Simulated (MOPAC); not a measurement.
# PM7 run of SrO (SMILES [O][Sr])

What is the adiabatic ionisation energy of SrO at PM7? 

Program for the calculation: MOPAC 23.2.5.

**1. The system as given**

SrO: 2 atoms, total charge 0, spin state singlet. As SMILES, `[O][Sr]`. All atoms were displaced at random from a relaxed shape. The run starts from this shape.

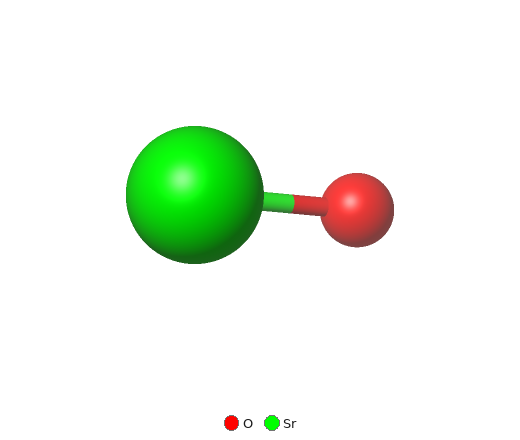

Viewed from a chosen angle; oxygen red, strontium green.

**2. A structure relaxation at PM7**

Contents of osr.mop:

```
GNORM=0.05 CYCLES=300 GRADIENTS BONDS SINGLET DISP PM7 AUX(PRECISION=6) T=10M THREADS=1
optimise of OSr

O     -0.001494    -0.010416     0.038409
Sr     0.012465     0.007350     1.931222
```

Run with:

```
$ mopac osr.mop
```

osr.out:

```text
MOPAC v23.2.5
PM7 CALCULATION RESULTS

 *  PM7        - The PM7 Hamiltonian to be used
 *  SINGLET    - SPIN STATE DEFINED AS A SINGLET
 *  THREADS=1  - MULTI-THREADING NOT USED
 *  CYCLES=    - DO A MAXIMUM OF 300 STEPS
 *  GNORM      - EXIT WHEN GRADIENT NORM DROPS BELOW 0.050
 *  AUX        - OUTPUT AUXILIARY INFORMATION
 *  GRADIENTS  - ALL GRADIENTS TO BE PRINTED
 *  DISP       - PRINT DISPERSION AND HYDROGEN BOND ENERGIES
 *  BONDS      - FINAL BOND-ORDER MATRIX TO BE PRINTED
GNORM=0.05 CYCLES=300 GRADIENTS BONDS SINGLET DISP PM7 AUX(PRECISION=6) T=10M THREADS=1
 optimise of OSr

   ATOM   CHEMICAL          X               Y               Z
  NUMBER   SYMBOL      (ANGSTROMS)     (ANGSTROMS)     (ANGSTROMS)

     1       O         -0.00149400  *  -0.01041600  *   0.03840900  *
     2      Sr          0.01246500  *   0.00735000  *   1.93122200  *

          CARTESIAN COORDINATES

    NO.       ATOM           X           Y           Z

     1         O         -0.0015     -0.0104      0.0384
     2        Sr          0.0125      0.0073      1.9312

           Empirical Formula: O Sr  =     2 atoms

      MOLECULAR POINT GROUP   :   C*v

 SINGLET STATE CALCULATION

      RHF CALCULATION, NO. OF DOUBLY OCCUPIED LEVELS = 4

          Geometry optimization using EF

          DIAGONAL MATRIX USED AS START HESSIAN

 CYCLE:     1 TIME:   0.000 TIME LEFT: 10.00M  GRAD.:    82.059 HEAT:  3.564473
 CYCLE:     2 TIME:   0.000 TIME LEFT: 10.00M  GRAD.:    35.354 HEAT: 0.5800484
 CYCLE:     3 TIME:   0.000 TIME LEFT: 10.00M  GRAD.:     8.733 HEAT: 0.1956440
 CYCLE:     4 TIME:   0.000 TIME LEFT: 10.00M  GRAD.:     0.394 HEAT: 0.1684336
 CYCLE:     5 TIME:   0.000 TIME LEFT: 10.00M  GRAD.:     0.032 HEAT: 0.1683578

     GRADIENT =  0.03241 IS LESS THAN CUTOFF =  0.05000

 -------------------------------------------------------------------------------
 GNORM=0.05 CYCLES=300 GRADIENTS BONDS SINGLET DISP PM7 AUX(PRECISION=6) T=10M THREADS=1
 optimise of OSr

     GEOMETRY OPTIMISED USING EIGENVECTOR FOLLOWING (EF).
     SCF FIELD WAS ACHIEVED

                              PM7 CALCULATION

          FINAL HEAT OF FORMATION =          0.16836 KCAL/MOL =       0.70441 KJ/MOL

          TOTAL ENERGY            =      -7150.92497 KCAL/MOL = ELECTRONIC ENERGY + CORE-CORE REPULSION
          ENERGY OF ATOMS         =       7151.09333 KCAL/MOL
                              SUM =          0.16836 KCAL/MOL
          DISPERSION ENERGY       =          0.00000 KCAL/MOL
                              SUM =          0.16836 KCAL/MOL = FINAL HEAT OF FORMATION

          TOTAL ENERGY            =       -310.09346 EV
          ELECTRONIC ENERGY       =       -384.49781 EV
          CORE-CORE REPULSION     =         74.40436 EV
          COSMO AREA              =        150.42 SQUARE ANGSTROMS
          COSMO VOLUME            =        171.47 CUBIC ANGSTROMS

          GRADIENT NORM           =          0.03241          =       0.02292 PER ATOM
          IONIZATION POTENTIAL    =          6.298567 EV
          HOMO LUMO ENERGIES (EV) =         -6.299 -0.465
          NO. OF FILLED LEVELS    =          4
          MOLECULAR WEIGHT        =        103.6194         POINT GROUP:  C*v

          MOLECULAR DIMENSIONS (Angstroms)

            Atom       Atom       Distance
           Sr     2    O     1     1.78528
           Sr     2    O     1     0.00000
            O     1   Sr     2     0.00000

          SCF CALCULATIONS        =          7

          WALL-CLOCK TIME         =      0.016 SECONDS
          COMPUTATION TIME        =      0.013 SECONDS

       FINAL  POINT  AND  DERIVATIVES

   PARAMETER     ATOM    TYPE            VALUE        GRADIENT
      1          1  O    CARTESIAN X    -0.001299      0.000153  KCAL/ANGSTROM
      2          1  O    CARTESIAN Y    -0.010056      0.000193  KCAL/ANGSTROM
      3          1  O    CARTESIAN Z     0.092243     -0.022919  KCAL/ANGSTROM
      4          2 Sr    CARTESIAN X     0.012270     -0.000153  KCAL/ANGSTROM
      5          2 Sr    CARTESIAN Y     0.006990     -0.000193  KCAL/ANGSTROM
      6          2 Sr    CARTESIAN Z     1.877388      0.022919  KCAL/ANGSTROM

   ATOM   CHEMICAL          X               Y               Z
  NUMBER   SYMBOL      (ANGSTROMS)     (ANGSTROMS)     (ANGSTROMS)

     1       O         -0.00129902  *  -0.01005557  *   0.09224320  *
     2      Sr          0.01227002  *   0.00698957  *   1.87738780  *

                             CARTESIAN COORDINATES

   1    O       -0.001299016    -0.010055575     0.092243198
   2   Sr        0.012270016     0.006989575     1.877387802

           Empirical Formula: O Sr  =     2 atoms

      MOLECULAR POINT GROUP   :   C*v

                  EIGENVALUES
 -18.00977  -7.50233  -6.29857  -6.29857  -0.46492   1.20986   1.20986   4.96257

              NET ATOMIC CHARGES AND DIPOLE CONTRIBUTIONS

  ATOM NO.   TYPE          CHARGE      No. of ELECS.   s-Pop       p-Pop
    1          O          -1.208209        7.2082     1.96000     5.24821
    2         Sr           1.208209        0.7918     0.59531     0.19649
 DIPOLE           X         Y         Z       TOTAL
 POINT-CHG.     0.079     0.099    10.360    10.360
 HYBRID         0.007     0.009     0.918     0.918
 SUM            0.086     0.108    11.278    11.279

          ATOMIC ORBITAL ELECTRON POPULATIONS

     Atom    s        px        py        pz
    1  O   1.96000   1.92582   1.92580   1.39659
    2 Sr   0.59531   0.07415   0.07415   0.04819

          BONDING CONTRIBUTION OF EACH M.O.

  0.3071  1.4391  0.2856  0.2856 -0.3065 -0.2856 -0.2856 -1.4397

            (VALENCIES)   BOND ORDERS

     1  O     (1.159)     2 Sr 1.159

     2 Sr     (1.159)     1  O 1.159

 *                    *
 * JOB ENDED NORMALLY *
 *                    *

 TOTAL JOB TIME:             0.02 SECONDS

 == MOPAC DONE ==
```

It took 0.04 s on 1 thread of Arm Neoverse N1, shared host.

The path in brief:

| step | energy from the first frame kept (eV) | largest force (eV/Å) |
| --- | --- | --- |
| 0 | 0.0000 | 2.5162 |
| 1 | -0.1294 | 1.0841 |
| 2 | -0.1461 | 0.2678 |
| 3 | -0.1473 | 0.0121 |
| 4 | -0.1473 | 0.0010 |

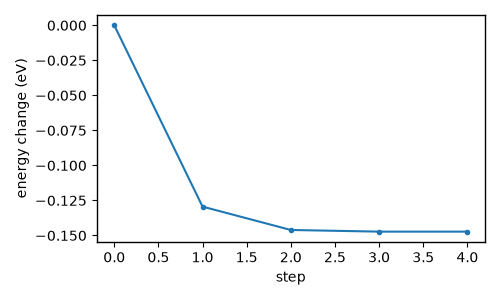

Energy along the run.

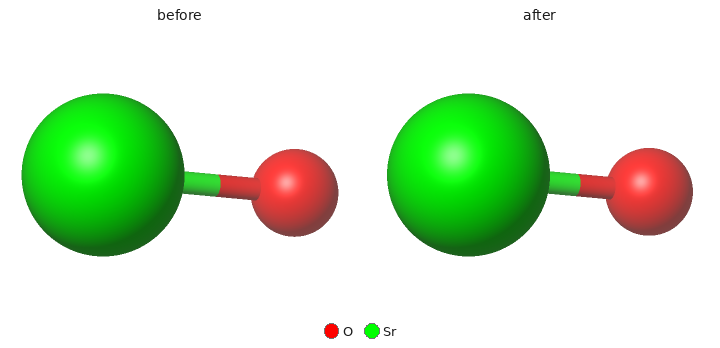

Before and after, at one scale.

After the run. Bond lengths: O1–Sr2 1.785 Å.

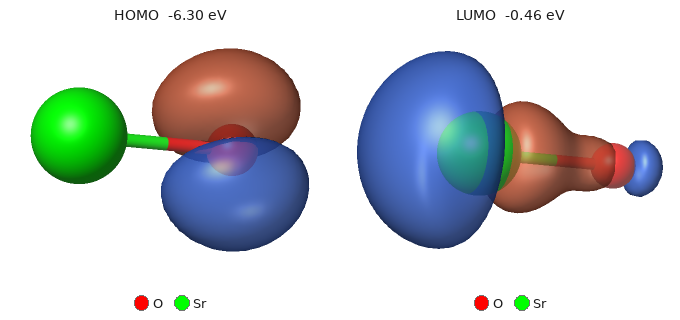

Frontier orbitals of this run, surfaces at ±0.2 Å^-3/2.

**3. The doublet cation: a geometry optimisation at PM7**

Contents of run.mop:

```
gnorm=0.05 disp doublet charge=1 cycles=300 pm7 threads=1 aux(precision=6)
OSr optimise

O     -0.001299 1    -0.010056 1     0.092243 1
Sr     0.012270 1     0.006990 1     1.877388 1
```

Run with:

```
$ mopac run.mop
```

run.out:

```text
MOPAC v23.2.5
PM7 CALCULATION RESULTS

 *  PM7        - The PM7 Hamiltonian to be used
 *  DOUBLET    - SPIN STATE DEFINED AS A DOUBLET
 *
 *
 *
 *                 CHARGE ON SYSTEM = +1
 *
 *
 *
 *  THREADS=1  - MULTI-THREADING NOT USED
 *  CYCLES=    - DO A MAXIMUM OF 300 STEPS
 *  GNORM      - EXIT WHEN GRADIENT NORM DROPS BELOW 0.050
 *  AUX        - OUTPUT AUXILIARY INFORMATION
 *  DISP       - PRINT DISPERSION AND HYDROGEN BOND ENERGIES
gnorm=0.05 disp doublet charge=1 cycles=300 pm7 threads=1 aux(precision=6)
 OSr optimise

   ATOM   CHEMICAL          X               Y               Z
  NUMBER   SYMBOL      (ANGSTROMS)     (ANGSTROMS)     (ANGSTROMS)

     1       O         -0.00129900  *  -0.01005600  *   0.09224300  *
     2      Sr          0.01227000  *   0.00699000  *   1.87738800  *

          CARTESIAN COORDINATES

    NO.       ATOM           X           Y           Z

     1         O         -0.0013     -0.0101      0.0922
     2        Sr          0.0123      0.0070      1.8774

           Empirical Formula: O Sr  =     2 atoms

      MOLECULAR POINT GROUP   :   C*v

 DOUBLET STATE CALCULATION

          UHF CALCULATION, NO. OF ALPHA ELECTRONS =    4
                           NO. OF BETA  ELECTRONS =    3

          Geometry optimization using EF

          DIAGONAL MATRIX USED AS START HESSIAN

 CYCLE:     1 TIME:   0.008 TIME LEFT:  2.00D  GRAD.:    72.121 HEAT:  121.4385
 CYCLE:     2 TIME:   0.000 TIME LEFT:  2.00D  GRAD.:    46.383 HEAT:  120.8044
 CYCLE:     3 TIME:   0.000 TIME LEFT:  2.00D  GRAD.:     9.035 HEAT:  119.6824
 CYCLE:     4 TIME:   0.000 TIME LEFT:  2.00D  GRAD.:     1.369 HEAT:  119.6486
 CYCLE:     5 TIME:   0.000 TIME LEFT:  2.00D  GRAD.:     0.049 HEAT:  119.6474

     GRADIENT =  0.04880 IS LESS THAN CUTOFF =  0.05000

 -------------------------------------------------------------------------------
 gnorm=0.05 disp doublet charge=1 cycles=300 pm7 threads=1 aux(precision=6)
 OSr optimise

     GEOMETRY OPTIMISED USING EIGENVECTOR FOLLOWING (EF).
     SCF FIELD WAS ACHIEVED

                              PM7 CALCULATION

          FINAL HEAT OF FORMATION =        119.64742 KCAL/MOL =     500.60479 KJ/MOL

          TOTAL ENERGY            =      -7031.44592 KCAL/MOL = ELECTRONIC ENERGY + CORE-CORE REPULSION
          ENERGY OF ATOMS         =       7151.09333 KCAL/MOL
                              SUM =        119.64742 KCAL/MOL
          DISPERSION ENERGY       =          0.00000 KCAL/MOL
                              SUM =        119.64742 KCAL/MOL = FINAL HEAT OF FORMATION

          TOTAL ENERGY            =       -304.91235 EV
          ELECTRONIC ENERGY       =       -377.06431 EV
          CORE-CORE REPULSION     =         72.15196 EV
          COSMO AREA              =        151.22 SQUARE ANGSTROMS
          COSMO VOLUME            =        172.01 CUBIC ANGSTROMS

          GRADIENT NORM           =          0.04880          =       0.03451 PER ATOM
          IONIZATION POTENTIAL    =         13.886275 EV
          ALPHA SOMO LUMO (EV)    =        -14.932 -5.178
          BETA  SOMO LUMO (EV)    =        -13.886 -5.171
          NO. OF ALPHA ELECTRONS  =          4
          NO. OF BETA  ELECTRONS  =          3
          MOLECULAR WEIGHT        =        103.6194         POINT GROUP:  C*v

          MOLECULAR DIMENSIONS (Angstroms)

            Atom       Atom       Distance
           Sr     2    O     1     1.85972
           Sr     2    O     1     0.00000
            O     1   Sr     2     0.00000

          SCF CALCULATIONS        =          7

          WALL-CLOCK TIME         =      0.008 SECONDS
          COMPUTATION TIME        =      0.014 SECONDS

   ATOM   CHEMICAL          X               Y               Z
  NUMBER   SYMBOL      (ANGSTROMS)     (ANGSTROMS)     (ANGSTROMS)

     1       O         -0.00143982  *  -0.01030800  *   0.05502396  *
     2      Sr          0.01241082  *   0.00724200  *   1.91460704  *

                             CARTESIAN COORDINATES

   1    O       -0.001439821    -0.010307996     0.055023957
   2   Sr        0.012410821     0.007241996     1.914607043

           Empirical Formula: O Sr  =     2 atoms

      MOLECULAR POINT GROUP   :   C*v

          ALPHA EIGENVALUES
 -30.51152 -16.82942 -15.94138 -14.93170  -5.17757  -3.71164  -3.69728  -2.09833

           BETA EIGENVALUES
 -25.27133 -14.84987 -13.88628  -5.17094  -4.44176  -3.74486  -3.67057  -1.81624

              NET ATOMIC CHARGES AND DIPOLE CONTRIBUTIONS

  ATOM NO.   TYPE          CHARGE      No. of ELECS.   s-Pop       p-Pop
    1          O          -0.637848        6.6378     1.97177     4.66607
    2         Sr           1.637848        0.3622     0.30077     0.06138
 DIPOLE           X         Y         Z       TOTAL
 POINT-CHG.     0.053     0.067     7.076     7.077
 HYBRID         0.005     0.006     0.669     0.669
 SUM            0.058     0.073     7.745     7.746

          ATOMIC ORBITAL ELECTRON POPULATIONS

     Atom    s        px        py        pz
    1  O   1.97177   1.99431   0.99884   1.67293
    2 Sr   0.30077   0.00568   0.00122   0.05448

                    (SZ)    =    0.500000
                    (S**2)  =    0.756682

          ATOMIC ORBITAL SPIN POPULATIONS

    Atom   Total    s     px     py     pz
         Atomic
    1  O  1.0605  0.008  0.001  0.999  0.053
    2 Sr -0.0605 -0.054 -0.001  0.001 -0.006

 *                    *
 * JOB ENDED NORMALLY *
 *                    *

 TOTAL JOB TIME:             0.02 SECONDS

 == MOPAC DONE ==
```

Run time: 0.04 s. Hardware: 1 thread of Arm Neoverse N1, shared host.

Steps, from the record of the run:

| step | energy from the first frame kept (eV) | largest force (eV/Å) |
| --- | --- | --- |
| 0 | 0.0000 | 2.2115 |
| 1 | -0.0275 | 1.4222 |
| 2 | -0.0762 | 0.2770 |
| 3 | -0.0776 | 0.0420 |
| 4 | -0.0777 | 0.0015 |

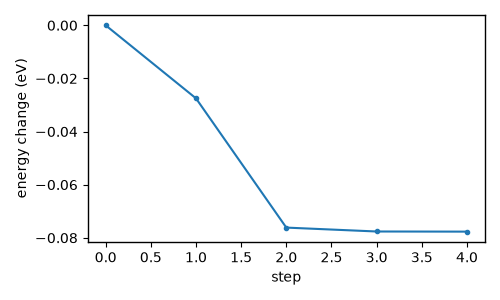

Energy along the run.

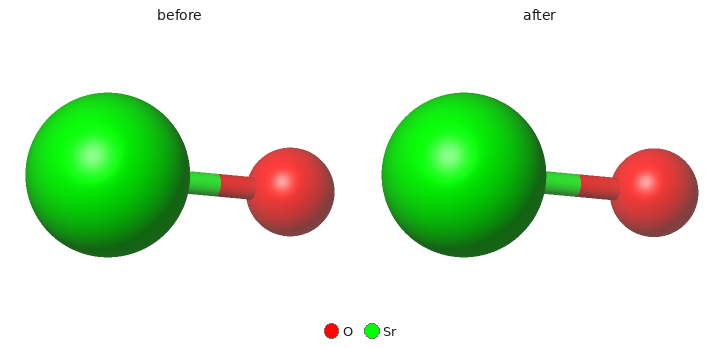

Before and after, at one scale.

After the run. Bond lengths: O1–Sr2 1.860 Å.

**4. Outcome**

Level: PM7.

```
                                                               quantity           value
                                    run 1, PM7: total energy at the end    -11.39572 Eh
                                              run 1, PM7: dipole moment         11.28 D
                                                run 1, PM7: HOMO energy        -6.30 eV
                                                run 1, PM7: LUMO energy        -0.47 eV
                                              run 1, PM7: HOMO–LUMO gap         5.83 eV
                                                run 1, PM7: bond length         1.785 Å
                                          run 1, PM7: heat of formation    0.2 kcal/mol
                                doublet cation: total energy at the end    -11.20532 Eh
                             doublet cation: HOMO energy (over α and β)       -13.89 eV
                             doublet cation: LUMO energy (over α and β)        -5.18 eV
                                            doublet cation: bond length         1.860 Å
                                      doublet cation: heat of formation  119.6 kcal/mol
                                                   doublet cation: ⟨S²⟩           0.757
adiabatic ionisation energy (to the doublet cation, no zero-point term)        5.181 eV
```

In words: The adiabatic ionisation energy (to the doublet cation, no zero-point term) is 5.18 eV (119 kcal/mol). The optimisation (run 1, PM7) took 4 steps and changed the energy by -0.147 eV. The optimisation (doublet cation) took 4 steps and changed the energy by -0.078 eV.
